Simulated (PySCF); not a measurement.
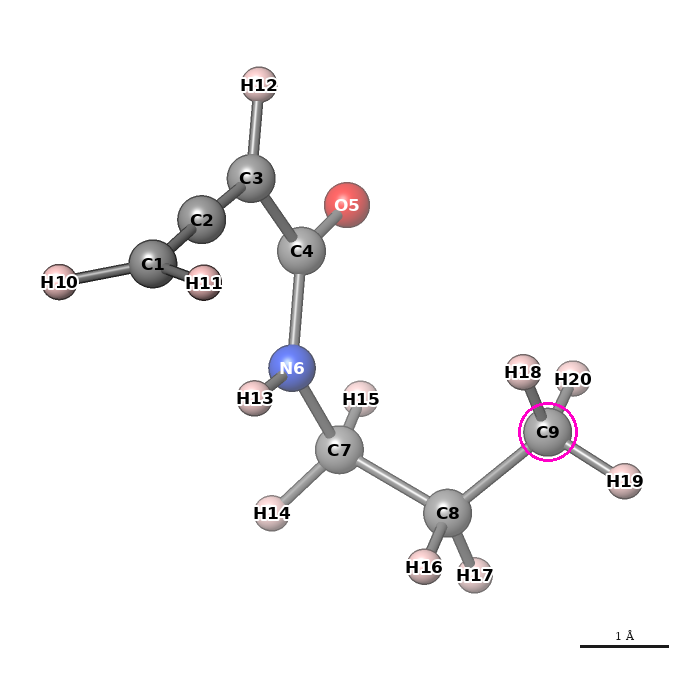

Orthographic view. Atoms fade into the background with distance from the viewer. The computed structure is the end point of a PBE0-D3(BJ)/def2-SVP optimisation. No frequency run is at hand to confirm it as a minimum.

> Name the neighbours of the circled atom.

The circled atom is C9; it is bonded to C8, H18, H19, H20.

> Of C9 and H20, which is nearer the viewer?

C9; the bond to H20 points away from the viewer, so it looks shorter than its 1.10 Å.

> What is the shortest path along bonds from the circled atom to C2?

C9–C8–C7–N6–C4–C3–C2, 6 bonds; through space the two are 5.13 Å apart.

> Which atom is nearest the viewer?

H11, 3.6 Å in front of the mean position.

The PBE0-D3(BJ)/def2-SVP geometry optimisation behind this (20 atoms in its input) took 6 min on one thread of Arm Neoverse N1, with a peak memory of 0.74 GiB. The host was shared with other jobs, which can slow a run.
